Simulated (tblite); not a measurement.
**Frequency calculation, with input and output: C$_{4}$H$_{7}$Si (charge +1)**

- system: C$_{4}$H$_{7}$Si, charge +1, SMILES C#C[Si+](C)C
- method: GFN2-xTB, R-SCC (tblite 0.8.0)

The geometry was optimised with GFN2-xTB.

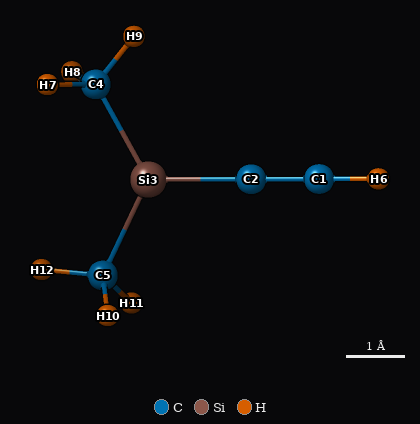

Figure 1. The input geometry (ball-and-stick view, seen at a tilt; atoms are numbered from 1 in the order of the input).

**The input (xtb_job.py)**
```python
import json
import numpy as np
from tblite.interface import Calculator
from tblite.interface import symbols_to_numbers
from ase.data import atomic_masses

symbols = list(map(str, np.loadtxt("molecule.xyz", skiprows=2, usecols=0, dtype=str, ndmin=1)))
numbers = np.array(symbols_to_numbers(symbols))
positions = np.loadtxt("molecule.xyz", skiprows=2, usecols=(1, 2, 3), ndmin=2) / 0.52917721

xtb = Calculator("GFN2-xTB", numbers, positions, charge=1, uhf=0)
xtb.set("verbosity", 0)
xtb.set("accuracy", 0.01)
res = xtb.singlepoint()
h = 0.005  # bohr
n = positions.size
H, D = np.zeros((n, n)), np.zeros((n, 3))
for a in range(n):
    g, d = [], []
    for sign in (1, -1):
        x = positions.ravel().copy()
        x[a] += sign * h
        xtb.update(x.reshape(-1, 3))
        y = xtb.singlepoint()
        g.append(y.get('gradient').ravel())
        d.append(y.get('dipole'))
    H[a], D[a] = (g[0] - g[1]) / (2 * h), (d[0] - d[1]) / (2 * h)
mass = np.repeat(atomic_masses[numbers], 3)
H = (H + H.T) / 2 / np.sqrt(np.outer(mass, mass))
# project out translations and rotations
com = positions - atomic_masses[numbers] @ positions / atomic_masses[numbers].sum()
T = [np.tile(v, len(numbers)) for v in np.eye(3)] + [np.cross(com, v).ravel() for v in np.eye(3)]
U, sv, _ = np.linalg.svd((np.array(T) * np.sqrt(mass)).T)
Q = U[:, (sv > 1e-3 * sv.max()).sum():]
w, V = np.linalg.eigh(Q.T @ H @ Q)
freq = np.sign(w) * np.sqrt(np.abs(w)) * 5140.487
inten = (((Q @ V).T / np.sqrt(mass)) @ D) ** 2
inten = inten.sum(axis=1) * 974.88
print(f"E = {res.get('energy'):.8f} Eh, max gradient {np.abs(res.get('gradient')).max():.2e} Eh/bohr")
print("mode   frequency/cm^-1   IR/(km/mol)")
for i, (v, s) in enumerate(zip(freq, inten), 1):
    print(f"{i:4d} {v:14.2f} {s:14.3f}")
zpe = freq[freq > 0].sum() / 2 / 219474.63
print(f"imaginary modes: {(freq < -10).sum()}, zero-point energy {zpe:.6f} Eh = {zpe * 27.211386:.4f} eV")
out = {k: np.asarray(res.get(k)).tolist() for k in ("energy", "gradient", "charges", "dipole", "orbital-energies", "orbital-occupations")}
out.update(symbols=symbols, positions=(positions * 0.529177210903).tolist(), frequencies=freq.tolist(), intensities=inten.tolist(), zpe=zpe)
json.dump(out, open("results.json", "w"))
```

**File molecule.xyz**
```
12
start geometry
C     -0.354094     2.882067     0.578924
C     -0.212093     1.707549     0.343563
Si     0.004792    -0.072292    -0.011657
C     -0.916657    -1.301320     1.064280
C      1.139745    -0.536952    -1.430447
H     -0.477765     3.909737     0.784894
H     -0.227588    -1.978425     1.570544
H     -1.591698    -1.919082     0.470772
H     -1.512783    -0.802080     1.830385
H      2.150858    -0.160585    -1.268184
H      0.791920    -0.110293    -2.372399
H      1.205374    -1.618324    -1.560664
```

Machine: 1 thread of Intel Xeon @ 2.70GHz, 189 GiB of memory available, shared host.

Run as:
```bash
python xtb_job.py
```

**The program's output**
```
E = -13.34637126 Eh, max gradient 2.29e-05 Eh/bohr
mode   frequency/cm^-1   IR/(km/mol)
   1         -24.60          0.029
   2          46.20          0.002
   3         103.92          2.075
   4         147.76          6.017
   5         158.42          0.060
   6         276.56         45.633
   7         287.42         23.837
   8         615.76          2.408
   9         702.21         30.968
  10         707.89         23.257
  11         765.89          0.005
  12         775.13          4.212
  13         795.53          7.204
  14         831.80        137.987
  15         868.57        176.841
  16         885.17        254.642
  17        1347.26         90.597
  18        1352.08         27.075
  19        1393.74         18.358
  20        1396.47          6.906
  21        1397.92         14.798
  22        1400.04          4.075
  23        2176.87        164.407
  24        2993.87          4.767
  25        2996.42         14.146
  26        2997.81          1.267
  27        3001.81          4.600
  28        3005.65         28.519
  29        3007.73         16.230
  30        3329.18         55.300
imaginary modes: 1, zero-point energy 0.090592 Eh = 2.4651 eV
```

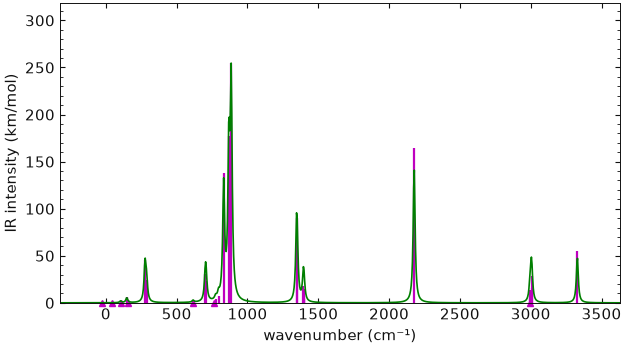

Figure 2. Harmonic infrared spectrum, unscaled: sticks (degenerate modes added up, dark ones marked on the axis) with a Lorentzian envelope of 16 cm⁻¹ full width, scaled to the tallest stick; imaginary modes are drawn at negative wavenumbers. 30 modes from 25i to 3329 cm⁻¹, 1 imaginary beyond 8i (25i cm⁻¹): not a clean minimum; so soft a mode can be a shallow saddle, an incomplete relaxation or noise of the force constants. The strongest line is at 885 cm⁻¹ (255 km/mol).

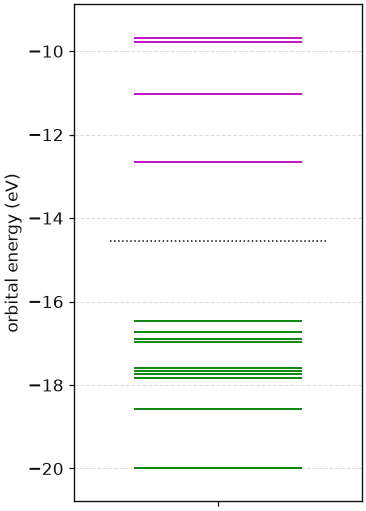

Figure 3. Orbital energies near the frontier; the dotted line parts filled from empty levels, and levels within 0.02 eV of each other stand side by side. Highest filled −16.46 eV, lowest empty −12.66 eV, 3.80 eV apart.

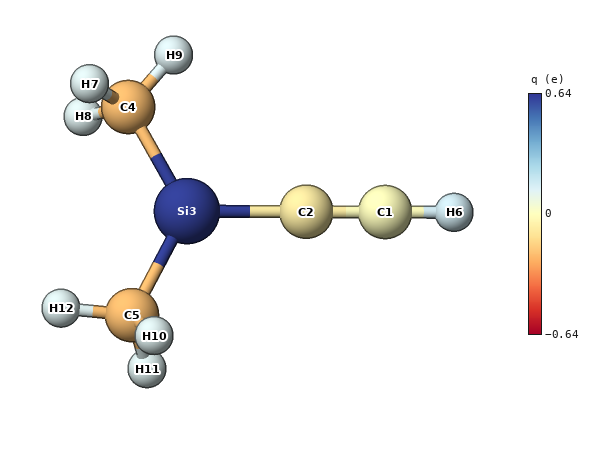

Figure 4. Mulliken charges, as the colour of each atom (ball-and-stick view, seen at a tilt; atoms are numbered from 1 in the order of the input). By element: C −0.21 to 0.00, Si +0.61 and H +0.12 to +0.16 e.

**Results in brief**

- outcome: converged
- total energy: −13.346371 hartree
- basis functions: 32
- largest force: 0.002 eV/Å
- HOMO: −16.46 eV
- LUMO: −12.66 eV
- zero-point energy: 0.090592 hartree
- wavenumbers, lowest and highest: 25i and 3329 cm⁻¹
- wall time: 0.63 s
- peak memory: 0.068 GiB
